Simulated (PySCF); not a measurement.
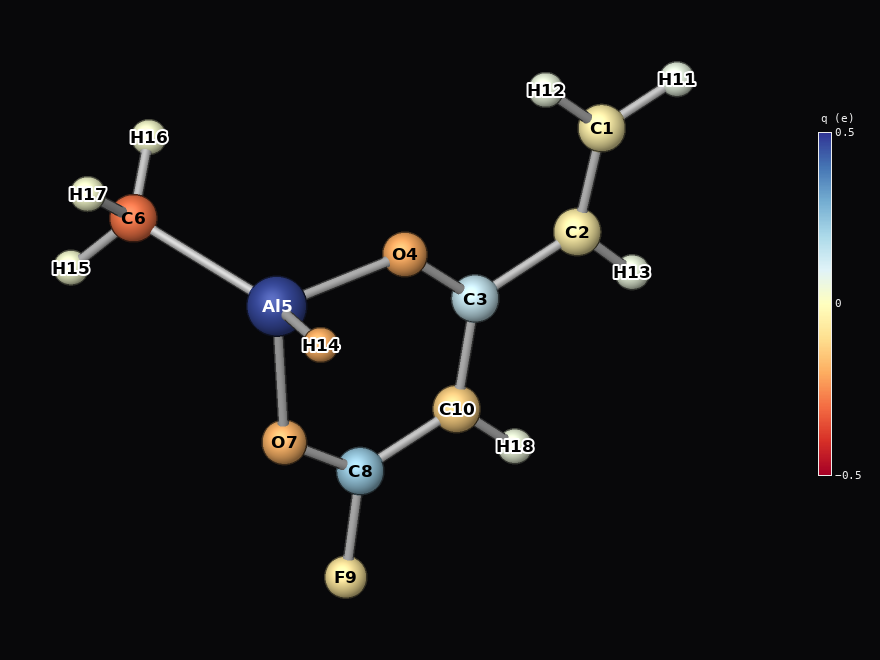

Atoms are coloured by their Hirshfeld charges. The geometry was computed by an optimisation with GFN2-xTB. No frequency run is at hand to confirm it as a minimum. Level of theory: PBE0/pcSseg-1, gas phase (PySCF 2.14.0).

Question: Which atom carries the highest charge (most positive or least negative)?

Answer: Al5 (0.47 e).

Question: And the lowest?

Answer: C6 (−0.29 e).

Give the Hirshfeld charges atom by atom.

```csv
atom,value (e)
C1,−0.05
C2,−0.05
C3,0.15
O4,−0.20
Al5,0.47
C6,−0.29
O7,−0.19
C8,0.23
F9,−0.07
C10,−0.13
H11,0.06
H12,0.06
H13,0.06
H14,−0.19
H15,0.03
H16,0.03
H17,0.03
H18,0.05
```

The geometry is semi-empirical. Around Al such bond lengths and angles can be off by a tenth of an ångström or more and by several degrees, and values that hang on the shape move with them.

Timing: the PBE0/pcSseg-1 NMR shielding run behind this (18 atoms in its input) took 48 s (wall time) on one thread of Arm Neoverse V2, with a peak memory of 0.96 GiB. The host was shared with other jobs, which can slow a run.
